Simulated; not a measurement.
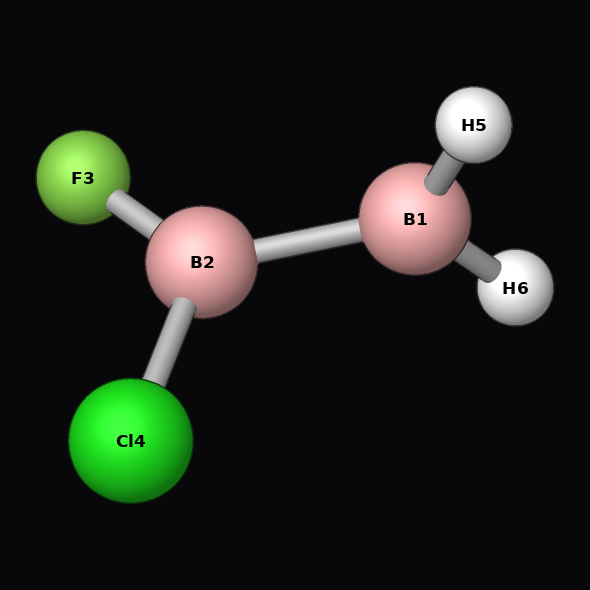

The questions are on Mulliken charges. Computed geometry: PBE0-D4/def2-TZVP optimisation. No frequency run is at hand to confirm it as a minimum. Level of theory: RKS PBE0-D4/def2-TZVP.

Give the Mulliken charges atom by atom.

```
atom  value (e)
  B1      −0.14
  B2       0.38
  F3      −0.21
 Cl4      −0.13
  H5       0.05
  H6       0.05
```

Mulliken values depend strongly on the basis set and can even reverse the polarity of a bond.

Timing: a run of the PBE0-D4/def2-TZVP relaxation behind this (6 atoms in its input) took 29 s of wall time on 2 threads of Intel Xeon Platinum 8375C. The host was shared, so the time is rough. The program was a development build.
